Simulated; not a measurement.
**Geometry relaxation, with input and output: CmGePd (part 1 of 2)**

The run: geometry relaxation of CmGePd (P-6m2, 3 atoms in the cell). Method and program: DFT PBEsol, scalar-relativistic, plane waves, PAW, spin-polarised.

The structure was built on a prototype by a generator; it need not be a known phase. It belongs to a series of runs on one base structure; here: volume × 0.980. Figures and captions count atoms from 1; the log counts them from 0 in places.

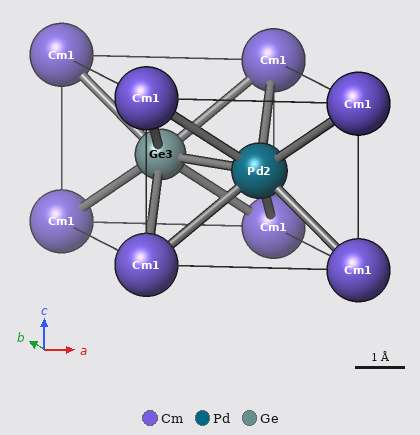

**Figure 1.** The input geometry (ball-and-stick view of the cell of the calculation, seen slightly off an axis; atoms are numbered from 1 in the order of the input). Near neighbours in the crystal (not all of them lie inside the picture): Cm has 6 Ge at 3.07 Å and 6 Pd at 3.07 Å; Pd has 6 Cm at 3.07 Å and 3 Ge at 2.53 Å; Ge has 6 Cm at 3.07 Å and 3 Pd at 2.53 Å.

The input
```yaml
crystal:
  lattice:
    - [4.3759312723, 0.0, 0.0]
    - [-2.1879656361, 3.789667647, 0.0]
    - [0.0, 0.0, 3.5028900507]
  atoms:
    - { symbol: Cm, position: [0.0, 0.0, 0.0], spin: 7.33 }
    - { symbol: Pd, position: [0.6666666667, 0.3333333333, 0.5] }
    - { symbol: Ge, position: [0.3333333333, 0.6666666667, 0.5] }
basis:
  ecutwfc: 420
  ecutrho_ratio: 4
kpoints:
  mp_grid: { grid: [8, 8, 8] }
hamiltonian:
  xc: pbesol
scf:
  occupations: { method: gaussian, width: 0.05 }
output:
  forces: true
  stress: true
  eigenvalues: true
  populations: true
magnetization:
  spin_polarized: true
relax:
  f_tol: 0.01
  max_steps: 40
  cell: { stress_tol: 0.1, fix: [volume] }
```

Launched with:
```bash
dft run input.yaml --threads 4 --pin off --max-ram 4096MiB --backend cpu --events-out ev --progress --plain --runs-dir out
```

What the program printed
```
Cm: projections on atomic orbitals take those of the free atom [Xe 4f14 5d10] 5f7 6s2 6p6 6d1 7s2, of charge +0.00 (hamiltonian.pseudopotentials.projection_atoms); the dataset's partial waves leave at most 1.5e-4 of an orbital's norm unspanned inside its sphere
Engine: dft, x86_64-unknown-linux-gnu
Pseudopotentials: kind: paw
Pseudopotential: Cm, paw, valence charge 18, recommended cutoff 420 eV (normal), Cm.paw
Pseudopotential: Pd, paw, valence charge 18, recommended cutoff 420 eV (normal), Pd.paw
Pseudopotential: Ge, paw, valence charge 14, recommended cutoff 420 eV (normal), Ge.paw
Functional definition: PBEsol
  exchange = pbesol_x
  correlation = pbesol_c
Crystal: 3 atoms, lattice volume = 58.090 Å³
Basis set: ecut = 420 eV, 1133 PW (Γ), exchange–correlation on 60×60×48 points (8 copies of the dense FFT grid, shifted against one another)
Bands: 35, of which v1, the nominal top of the filled ones, is band 25 counted from 1 (24 counted from 0)
Symmetry: 12 space group operations
Space group: P-6m2 (ITA 187), of the structure as read, at distance tolerance 3.9e-5 Å
Magnetic group: BNS 187.209 (UNI 1439), of the structure as read, at distance tolerance 3.9e-5 Å
k-points: 50 of 512 (time reversal used)
Non-local potential: Cm, projectors of the file, l = 0: 3, l = 1: 2, l = 2: 2, l = 3: 3
Non-local potential: Pd, projectors of the file, l = 0: 2, l = 1: 2, l = 2: 2, l = 3: 1
Non-local potential: Ge, projectors of the file, l = 0: 2, l = 1: 2, l = 2: 3, l = 3: 1
PAW form: soft (Blöchl's): semilocal exchange-correlation on the pseudo side does not see the compensation charge
PAW frozen core: Cm, regenerated for the run's functional, and the local potential with it (the file was generated under x = pbe(κ = 0.804, μ = 0.2195149727645171), c = pbe(β = 0.06672455060314922))
PAW frozen core: Pd, regenerated for the run's functional, and the local potential with it (the file was generated under x = pbe(κ = 0.804, μ = 0.2195149727645171), c = pbe(β = 0.06672455060314922))
PAW frozen core: Ge, regenerated for the run's functional, and the local potential with it (the file was generated under x = pbe(κ = 0.804, μ = 0.2195149727645171), c = pbe(β = 0.06672455060314922))
PAW one-centre angular grid: Cm, 590 points (default); XC on 64 Gauss nodes
PAW one-centre angular grid: Pd, 590 points (default); XC on 64 Gauss nodes
PAW one-centre angular grid: Ge, 590 points (default); XC on 64 Gauss nodes
Initial density: superposition of atomic densities (chi_scale 0.1, normalization cell, long waves kept (reshape's long-wave potential 0.00 eV rms))
Starting moments: Σ|m| = 7.33 μB on 1 of 3 sites
Initial wavefunctions: pseudopotential atomic-orbital guess
Functional: x = pbesol(κ = 0.804, μ = 0.12345679012345678), c = pbesol(β = 0.046)
SCF iter   1: F=—  HF=-27166.828010 eV  |F-HF|=—  |Δ(HF+E_count)|=         —  Δρ=1.62e-1 (↑1.62e-1 ↓1.58e-1)  dr2=1.03e2  dr2_m=8.46e-2  M=6.784 μB ∫|m|=7.109 μB  β_m=0.30  ethr=3.10e-3  ⟨swp⟩=5.3  Hψ=11587  notcnv=0  defer=3
Mixer restart at iter 1: flushing history
preconditioner: auto → Kerker (q_TF=auto, 2.661 Å⁻¹)  [metal: Δε(μ)=0.016 eV  Ē_g=13.898 eV  σ=0.050 eV  W_gap=0.17  n_scr=20 (ndim 8)  ℏωp=30.8 eV  f_vac=0.000  D(μ)=3.68/eV (n_scr^D=32)]
spin=Collinear: Kerker preconditioning applied to the charge; magnetization (m = ρ↑ − ρ↓) channel mixes plain (no charge-response kernel on spin).
SCF iter   2: F=—  HF=-27156.569419 eV  |F-HF|=—  |Δ(HF+E_count)|=    1.03e1  Δρ=2.19e-2 (↑2.07e-2 ↓2.19e-2)  dr2=9.77e-1  dr2_m=1.08e-2  M=6.897 μB ∫|m|=6.960 μB  β_m=0.31  ethr=3.10e-3  ⟨swp⟩=3.5  Hψ=8578  notcnv=0  defer=280
SCF iter   3: F=—  HF=-27156.492397 eV  |F-HF|=—  |Δ(HF+E_count)|=   7.70e-2  Δρ=1.54e-2 (↑1.50e-2 ↓1.54e-2)  dr2=4.09e-1  dr2_m=5.32e-3  M=6.885 μB ∫|m|=6.948 μB  β_m=0.62  ethr=1.95e-3  ⟨swp⟩=1.9  Hψ=4838  notcnv=0  defer=265
SCF iter   4: F=—  HF=-27156.464202 eV  |F-HF|=—  |Δ(HF+E_count)|=   2.82e-2  Δρ=3.17e-3 (↑2.98e-3 ↓3.17e-3)  dr2=2.12e-2  dr2_m=3.00e-4  M=6.869 μB ∫|m|=6.937 μB  β_m=0.60  ethr=8.18e-4  ⟨swp⟩=2.0  Hψ=6971  notcnv=0  defer=266
SCF iter   5: F=—  HF=-27156.464106 eV  |F-HF|=—  |Δ(HF+E_count)|=   9.56e-5  Δρ=2.23e-3 (↑1.48e-3 ↓2.23e-3)  dr2=9.25e-3  dr2_m=3.51e-4  M=6.873 μB ∫|m|=6.943 μB  β_m=0.80  ethr=4.23e-5  ⟨swp⟩=2.0  Hψ=6630  notcnv=0  defer=273
SCF iter   6: F=—  HF=-27156.468629 eV  |F-HF|=—  |Δ(HF+E_count)|=   4.52e-3  Δρ=9.02e-4 (↑5.37e-4 ↓9.02e-4)  dr2=8.71e-4  dr2_m=1.76e-4  M=6.881 μB ∫|m|=6.956 μB  β_m=0.90  ethr=1.85e-5  ⟨swp⟩=2.0  Hψ=5501  notcnv=0  defer=273
SCF iter   7: F=—  HF=-27156.468645 eV  |F-HF|=—  |Δ(HF+E_count)|=   1.62e-5  Δρ=2.69e-4 (↑2.69e-4 ↓2.24e-4)  dr2=2.25e-4  dr2_m=2.18e-6  M=6.885 μB ∫|m|=6.961 μB  β_m=0.83  ethr=1.74e-6  ⟨swp⟩=2.0  Hψ=5883  notcnv=0  defer=273
SCF iter   8: F=—  HF=-27156.468549 eV  |F-HF|=—  |Δ(HF+E_count)|=   9.57e-5  Δρ=1.49e-4 (↑1.49e-4 ↓9.55e-5)  dr2=2.29e-5  dr2_m=9.29e-7  M=6.885 μB ∫|m|=6.962 μB  β_m=0.91  ethr=4.49e-7  ⟨swp⟩=2.0  Hψ=5740  notcnv=0  defer=273
SCF iter   9: F=—  HF=-27156.468561 eV  |F-HF|=—  |Δ(HF+E_count)|=   1.18e-5  Δρ=5.23e-5 (↑3.60e-5 ↓5.23e-5)  dr2=3.47e-6  dr2_m=1.62e-7  M=6.885 μB ∫|m|=6.961 μB  β_m=0.96  ethr=4.57e-8  ⟨swp⟩=2.0  Hψ=4760  notcnv=0  defer=273
SCF iter  10: F=—  HF=-27156.468562 eV  |F-HF|=—  |Δ(HF+E_count)|=   1.20e-6  Δρ=1.29e-5 (↑1.11e-5 ↓1.29e-5)  dr2=2.76e-7  dr2_m=3.53e-8  M=6.885 μB ∫|m|=6.961 μB  β_m=0.98  ethr=6.94e-9  ⟨swp⟩=2.0  Hψ=5737  notcnv=0  defer=273
SCF iter  11: F=—  HF=-27156.468562 eV  |F-HF|=—  |Δ(HF+E_count)|=   7.41e-8  Δρ=9.26e-6 (↑9.26e-6 ↓8.18e-6)  dr2=1.88e-7  dr2_m=4.22e-9  M=6.885 μB ∫|m|=6.961 μB  β_m=0.90  ethr=5.51e-10  ⟨swp⟩=2.0  Hψ=5188  notcnv=0  defer=273
SCF iter  12: F=-27156.468562 eV  HF=-27156.468562 eV  |F-HF|=2.23e-8  |Δ(HF+E_count)|=   2.92e-8  Δρ=4.14e-6 (↑1.80e-6 ↓4.14e-6)  dr2=2.84e-8  dr2_m=8.64e-10  M=6.885 μB ∫|m|=6.961 μB  ethr=2.00e-10  ⟨swp⟩=7.7  Hψ=14505  notcnv=0
SCF 1 converged in 12 iterations: F = -27156.468562 eV  dr2 = 2.84e-8
  greatest PAW one-centre occupation: 0.999 electrons in one spin orbital (limit 2), on the Pd atom at site 1 (counted from 0), in its partial waves of l = 0
relax step   1: F+E_penalty+E_count = -27156.46856211 eV  Δ(F+E_penalty+E_count) = +0.000e0 eV  max|allowed force component| = 5.860e-17 eV/Å  Δτ_max = 0.0000 Å  P = +2.357 GPa  Ω = 58.090 Å³  fix = [volume]  reactions: volume +2.357 GPa  (12 SCF iters, dr2 threshold 1.00e-7 eV, accepted)
Basis set: ecut = 420 eV, 1157 PW (Γ), exchange–correlation on 60×60×48 points (8 copies of the dense FFT grid, shifted against one another)
Initial density: handed on by an earlier stage of this run
Starting moments: Σ|m| = 7.33 μB on 1 of 3 sites; this step starts from the density that it was given
Initial wavefunctions: those handed on with the density
iter 1 solved again at ethr=2.90e-7 eV; its pass at ethr=3.10e-3 eV (dr2=1.45e-4 eV) is discarded
SCF iter   1: F=—  HF=-27156.469535 eV  |F-HF|=—  |Δ(HF+E_count)|=         —  Δρ=7.11e-4 (↑6.23e-4 ↓7.11e-4)  dr2=1.65e-4  dr2_m=1.91e-4  M=6.877 μB ∫|m|=6.957 μB  β_m=0.65  ethr=2.90e-7  ⟨swp⟩=2.1  Hψ=18556  notcnv=0
preconditioner: auto → Kerker (q_TF=auto, 2.661 Å⁻¹)  [metal: Δε(μ)=0.028 eV  Ē_g=14.386 eV  σ=0.050 eV  W_gap=0.31  n_scr=20 (ndim 8)  ℏωp=30.8 eV  f_vac=0.000  D(μ)=1.12/eV (n_scr^D=8)]
spin=Collinear: Kerker preconditioning applied to the charge; magnetization (m = ρ↑ − ρ↓) channel mixes plain (no charge-response kernel on spin).
SCF iter   2: F=—  HF=-27156.469640 eV  |F-HF|=—  |Δ(HF+E_count)|=   1.05e-4  Δρ=2.99e-4 (↑2.63e-4 ↓2.99e-4)  dr2=4.87e-5  dr2_m=3.02e-5  M=6.877 μB ∫|m|=6.957 μB  β_m=0.65  ethr=2.90e-7  ⟨swp⟩=2.1  Hψ=5160  notcnv=0
SCF iter   3: F=—  HF=-27156.469658 eV  |F-HF|=—  |Δ(HF+E_count)|=   1.81e-5  Δρ=8.72e-5 (↑8.33e-5 ↓8.72e-5)  dr2=1.53e-5  dr2_m=8.22e-7  M=6.877 μB ∫|m|=6.956 μB  β_m=0.60  ethr=9.75e-8  ⟨swp⟩=2.0  Hψ=5333  notcnv=0
SCF iter   4: F=—  HF=-27156.469656 eV  |F-HF|=—  |Δ(HF+E_count)|=   1.95e-6  Δρ=2.32e-5 (↑1.92e-5 ↓2.32e-5)  dr2=1.13e-6  dr2_m=8.11e-8  M=6.877 μB ∫|m|=6.956 μB  β_m=0.80  ethr=3.07e-8  ⟨swp⟩=2.1  Hψ=4585  notcnv=0
SCF iter   5: F=—  HF=-27156.469656 eV  |F-HF|=—  |Δ(HF+E_count)|=   1.14e-7  Δρ=3.62e-6 (↑3.31e-6 ↓3.62e-6)  dr2=2.69e-8  dr2_m=2.27e-9  M=6.876 μB ∫|m|=6.956 μB  β_m=0.90  ethr=2.27e-9  ⟨swp⟩=2.1  Hψ=4833  notcnv=0
SCF iter   6: F=-27156.469656 eV  HF=-27156.469656 eV  |F-HF|=4.25e-8  |Δ(HF+E_count)|=   1.67e-8  Δρ=4.75e-6 (↑2.70e-6 ↓4.75e-6)  dr2=3.74e-8  dr2_m=8.82e-10  M=6.877 μB ∫|m|=6.956 μB  ethr=5.38e-11  ⟨swp⟩=1.2  Hψ=9420  notcnv=0
SCF 2 converged in 6 iterations: F = -27156.469656 eV  dr2 = 3.74e-8
relax step   2: F+E_penalty+E_count = -27156.46965585 eV  Δ(F+E_penalty+E_count) = -1.094e-3 eV  max|allowed force component| = 8.327e-17 eV/Å  Δτ_max = 0.0000 Å  P = +2.048 GPa  Ω = 58.090 Å³  energy of the carried Pulay correction = -2.472e-6 eV  fix = [volume]  reactions: volume +2.048 GPa  (6 SCF iters, dr2 threshold 3.00e-7 eV, accepted)
Initial wavefunctions: pseudopotential atomic-orbital guess (no wavefunctions were taken with the density)
iter 1 solved again at ethr=4.05e-8 eV; its pass at ethr=3.10e-3 eV (dr2=2.03e-5 eV) is discarded
SCF iter   1: F=—  HF=-27156.469659 eV  |F-HF|=—  |Δ(HF+E_count)|=         —  Δρ=1.16e-4 (↑1.16e-4 ↓1.15e-4)  dr2=6.52e-7  dr2_m=1.77e-8  M=6.876 μB ∫|m|=6.956 μB  β_m=0.65  ethr=4.05e-8  ⟨swp⟩=3.4  Hψ=21877  notcnv=0
preconditioner: auto → Kerker (q_TF=auto, 2.661 Å⁻¹)  [metal: Δε(μ)=0.031 eV  Ē_g=14.387 eV  σ=0.050 eV  W_gap=0.34  n_scr=20 (ndim 8)  ℏωp=30.8 eV  f_vac=0.000  D(μ)=1.09/eV (n_scr^D=8)]
spin=Collinear: Kerker preconditioning applied to the charge; magnetization (m = ρ↑ − ρ↓) channel mixes plain (no charge-response kernel on spin).
SCF iter   2: F=—  HF=-27156.469668 eV  |F-HF|=—  |Δ(HF+E_count)|=   9.47e-6  Δρ=4.17e-5 (↑4.17e-5 ↓4.15e-5)  dr2=8.51e-8  dr2_m=3.24e-9  M=6.877 μB ∫|m|=6.956 μB  β_m=0.64  ethr=1.30e-9  ⟨swp⟩=1.6  Hψ=3900  notcnv=0
SCF iter   3: F=—  HF=-27156.469670 eV  |F-HF|=—  |Δ(HF+E_count)|=   1.51e-6  Δρ=2.44e-6 (↑2.31e-6 ↓2.44e-6)  dr2=2.87e-9  dr2_m=1.32e-10  M=6.877 μB ∫|m|=6.956 μB  β_m=0.57  ethr=1.70e-10  ⟨swp⟩=2.0  Hψ=4035  notcnv=0
SCF iter   4: F=—  HF=-27156.469669 eV  |F-HF|=—  |Δ(HF+E_count)|=   4.32e-7  Δρ=6.59e-7 (↑3.06e-7 ↓6.59e-7)  dr2=4.55e-10  dr2_m=6.49e-11  M=6.877 μB ∫|m|=6.956 μB  β_m=0.78  ethr=5.75e-12  ⟨swp⟩=2.0  Hψ=5470  notcnv=0
SCF iter   5: F=—  HF=-27156.469669 eV  |F-HF|=—  |Δ(HF+E_count)|=  1.09e-10  Δρ=1.49e-7 (↑1.41e-7 ↓1.49e-7)  dr2=3.66e-11  dr2_m=4.95e-12  M=6.877 μB ∫|m|=6.956 μB  β_m=0.85  ethr=1.00e-12  ⟨swp⟩=2.0  Hψ=5720  notcnv=0
SCF iter   6: F=-27156.469669 eV  HF=-27156.469669 eV  |F-HF|=4.73e-11  |Δ(HF+E_count)|=  1.09e-11  Δρ=1.85e-7 (↑9.47e-8 ↓1.85e-7)  dr2=4.86e-11  dr2_m=1.79e-12  M=6.877 μB ∫|m|=6.956 μB  ethr=1.00e-12  ⟨swp⟩=2.1  Hψ=9756  notcnv=0
SCF 3 converged in 6 iterations: F = -27156.469669 eV  dr2 = 4.86e-11
relax step   3: F+E_penalty+E_count = -27156.46966928 eV  Δ(F+E_penalty+E_count) = -1.343e-5 eV  max|allowed force component| = 2.930e-17 eV/Å  Δτ_max = 0.0000 Å  P = +2.048 GPa  Ω = 58.090 Å³  fix = [volume]  reactions: volume +2.048 GPa  stress off target by 3.08e-2 GPa on what of the cell is left free  SCF on the basis re-selected at this cell (its energy is not comparable with the rows above)  (6 SCF iters)
```

A run of the PBEsol fixed-volume relaxation behind this (3 atoms in its input) needed 23 s (wall time) on 4 threads of Intel Xeon 6975P-C (Granite Rapids), with a peak memory of 0.62 GiB. The host was shared, and the program was a development build.
